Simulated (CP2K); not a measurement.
# PM3 run of CH6B2O (SMILES BB(C)O)

What is the vertical ionisation energy of CH6B2O at PM3? 

The results are computed with CP2K 2026.2.

6 further runs of the same task are left out: 1 that didn't finish, 5 set aside as unsound or not needed. Runs told in other sessions of the task aren't counted.

### 1 The system as given

CH6B2O: 10 atoms, total charge 0, spin state singlet. As SMILES, `BB(C)O`. Geometry: relaxed at PBE0-D4/def2-TZVP. This is one conformer, not always the lowest.

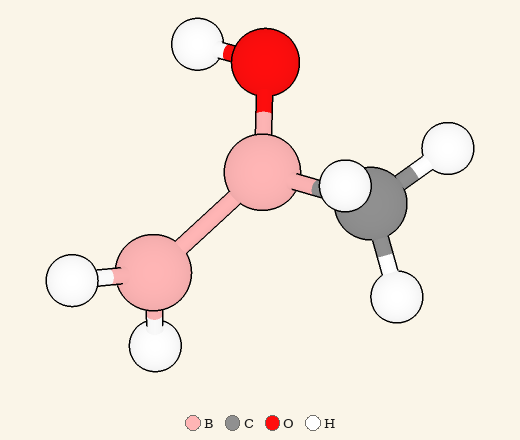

Viewed from a chosen angle; boron pink, carbon grey, oxygen red, hydrogen white.

### 2 The energy at PM3

mol.inp reads:

```
&GLOBAL
  PROJECT mol
  RUN_TYPE ENERGY
  PRINT_LEVEL MEDIUM
&END GLOBAL

&FORCE_EVAL
  METHOD Quickstep
  &DFT
    &QS
      METHOD PM3
      EPS_DEFAULT 1.0E-10
      &SE
        &COULOMB
          CUTOFF [angstrom] 50
          RC_RANGE [angstrom] 0
        &END COULOMB
        &EXCHANGE
          CUTOFF [angstrom] 50
          RC_RANGE [angstrom] 0
        &END EXCHANGE
      &END SE
    &END QS
    &POISSON
      PERIODIC NONE
      POISSON_SOLVER ANALYTIC
    &END POISSON
    &SCF
      SCF_GUESS ATOMIC
      EPS_SCF 1.0E-07
      MAX_SCF 80
      ADDED_MOS 4
      &DIAGONALIZATION
        ALGORITHM STANDARD
      &END DIAGONALIZATION
      &MIXING
        METHOD DIRECT_P_MIXING
        ALPHA 0.4
      &END MIXING
    &END SCF
    &PRINT
      &MOMENTS
        PERIODIC F
        REFERENCE COM
        MAX_MOMENT 1
      &END MOMENTS
      &MO ON
        ENERGIES T
        OCCUPATION_NUMBERS T
        NDIGITS 6
        &EACH
          QS_SCF 0
        &END EACH
        ADD_LAST NUMERIC
      &END MO
      &HIRSHFELD OFF
      &END HIRSHFELD
    &END PRINT
  &END DFT
  &SUBSYS
    &CELL
      ABC 15.4 15.5 15.7
      PERIODIC NONE
    &END CELL
    &COORD
      UNIT bohr
      B     -2.1871690     1.5624256    -1.1755986
      B      0.5468867     0.0867384    -0.5121158
      C      0.7129937    -1.5773544     1.9505753
      O      2.7072216     0.2226097    -1.9235522
      H     -3.7991054     0.5897835    -2.4419041
      H     -2.7219615     3.5884009    -0.3065136
      H     -1.0327353    -2.5908145     2.3922043
      H      2.2684272    -2.9337998     1.8438058
      H      1.0822462    -0.3297572     3.5653463
      H      2.5800431     1.2846358    -3.3869561
    &END COORD
    &TOPOLOGY
      &CENTER_COORDINATES
      &END CENTER_COORDINATES
    &END TOPOLOGY
  &END SUBSYS
&END FORCE_EVAL
```

Run with:

```bash
$ OMP_NUM_THREADS=1 cp2k.psmp mol.inp > mol.out
```

Standard output:

```text
CP2K| version string:                                       CP2K version 2026.2
[...]
 GLOBAL| Method name                                                        CP2K
[...]
 GLOBAL| Run type                                                         ENERGY
[...]
                             - Atoms:                                         10
[...]
                             - Spherical basis functions:                     22
[...]
 Number of electrons:                                                         22
[...]
     1 P_Mix/Diag. 0.40E+00    0.0     0.72355558       -17.2401933386 -1.72E+01
[...]
    24 DIIS/Diag.  0.75E-07    0.0     0.00000009       -22.8500268369 -1.78E-14
  *** SCF run converged in    24 steps ***
  Core-core repulsion energy [eV]:                           1195.72640549979474
  Core Hamiltonian energy [eV]:                              -959.77413178347069
  Two-electron integral energy [eV]:                        -1715.46625021585533
  Electronic energy [eV]:                                   -1817.50725689139836
  Total energy [eV]:                                         -621.78085139160373
  Atomic reference energy [eV]:                               618.55008440465315
  Heat of formation [kcal/mol]:                               -74.50326253917537
[...]
 SE_DIPOLE| Moment [Debye]          0.34292090      -0.64226150       0.61788002
 SE_DIPOLE| Derivative [a.u.]       0.00000000       0.00000000       0.00000000
 ENERGY| Total FORCE_EVAL ( QS ) energy [hartree]            -22.850026836903858
[...]
```

Run time: 1.6 s. Hardware: 1 thread of AMD EPYC, shared host; peak memory 0.19 GiB.

### 3 The doublet cation, same level

mol.inp reads:

```
&global
  project mol
  run_type ENERGY
  print_level MEDIUM
&end global

&force_eval
  method QS
  &dft
    charge 1
    multiplicity 2
    uks T
    ! Quickstep
    &qs
      method PM3
      eps_default 1.0E-10
      &se
        &coulomb
          cutoff [angstrom] 50
          rc_range [angstrom] 0
        &end coulomb
        &exchange
          cutoff [angstrom] 50
          rc_range [angstrom] 0
        &end exchange
      &end se
    &end qs
    ! no periodic images
    &poisson
      periodic NONE
      poisson_solver ANALYTIC
    &end poisson
    &scf
      scf_guess ATOMIC
      eps_scf 1.0E-07
      max_scf 80
      added_mos 4
      &diagonalization
        algorithm STANDARD
      &end diagonalization
      &mixing
        method DIRECT_P_MIXING
        alpha 0.4
      &end mixing
    &end scf
    ! extra output
    &print
      &moments
        periodic F
        reference COM
        max_moment 1
      &end moments
      &mo ON
        energies T
        occupation_numbers T
        ndigits 6
        &each
          qs_scf 0
        &end each
        add_last NUMERIC
      &end mo
      &hirshfeld OFF
      &end hirshfeld
    &end print
  &end dft
  &subsys
    &cell
      abc 15.4 15.5 15.7
      periodic NONE
    &end cell
    &coord
      UNIT bohr
      B     -2.1871690     1.5624256    -1.1755986
      B      0.5468867     0.0867384    -0.5121158
      C      0.7129937    -1.5773544     1.9505753
      O      2.7072216     0.2226097    -1.9235522
      H     -3.7991054     0.5897835    -2.4419041
      H     -2.7219615     3.5884009    -0.3065136
      H     -1.0327353    -2.5908145     2.3922043
      H      2.2684272    -2.9337998     1.8438058
      H      1.0822462    -0.3297572     3.5653463
      H      2.5800431     1.2846358    -3.3869561
    &end coord
    &topology
      &center_coordinates
      &end center_coordinates
    &end topology
  &end subsys
&end force_eval
```

Run with:

```bash
$ OMP_NUM_THREADS=1 cp2k.psmp -i mol.inp -o mol.out
```

Standard output:

```text
CP2K| version string:                                       CP2K version 2026.2
[...]
 GLOBAL| Method name                                                        CP2K
[...]
 GLOBAL| Run type                                                         ENERGY
[...]
                             - Atoms:                                         10
[...]
                             - Spherical basis functions:                     22
[...]
 Number of electrons:                                                         11
[...]
     1 P_Mix/Diag. 0.40E+00    0.0     0.36048972       -16.8729880111 -1.69E+01
[...]
    29 DIIS/Diag.  0.52E-07    0.0     0.00000009       -22.4724134465 -2.34E-13
  *** SCF run converged in    29 steps ***
  Core-core repulsion energy [eV]:                           1195.72640549979474
  Core Hamiltonian energy [eV]:                              -936.16760633965760
  Two-electron integral energy [eV]:                        -1742.12853527196535
  Electronic energy [eV]:                                   -1807.23187397564038
  Total energy [eV]:                                         -611.50546847584565
  Atomic reference energy [eV]:                               618.55008440465315
  Heat of formation [kcal/mol]:                               162.45271545472028
[...]
 SE_DIPOLE| Moment [Debye]          3.82894096      -2.65775278       1.71767156
 SE_DIPOLE| Derivative [a.u.]       0.00000000       0.00000000       0.00000000
 ENERGY| Total FORCE_EVAL ( QS ) energy [hartree]            -22.472413446496212
[...]
```

Wall time 1.7 s (1 thread of AMD EPYC, shared host); peak memory 0.18 GiB.

### 4 What came out

Level: PM3.

| quantity | value |
| --- | --- |
| singlet CH6B2O: total energy | -22.85003 Eh |
| singlet CH6B2O: dipole moment | 0.95 D |
| singlet CH6B2O: HOMO energy | -10.61 eV |
| singlet CH6B2O: LUMO energy | 0.71 eV |
| singlet CH6B2O: HOMO–LUMO gap | 11.32 eV |
| singlet CH6B2O: heat of formation | -74.5 kcal/mol |
| doublet cation: total energy | -22.47241 Eh |
| doublet cation: HOMO energy (highest over α and β) | -16.72 eV |
| doublet cation: LUMO energy (lowest over α and β) | -9.93 eV |
| doublet cation: heat of formation | 162.5 kcal/mol |
| vertical ionisation energy (to the doublet cation) | 10.275 eV |

The vertical ionisation energy comes to 10.28 eV (991 kJ/mol).
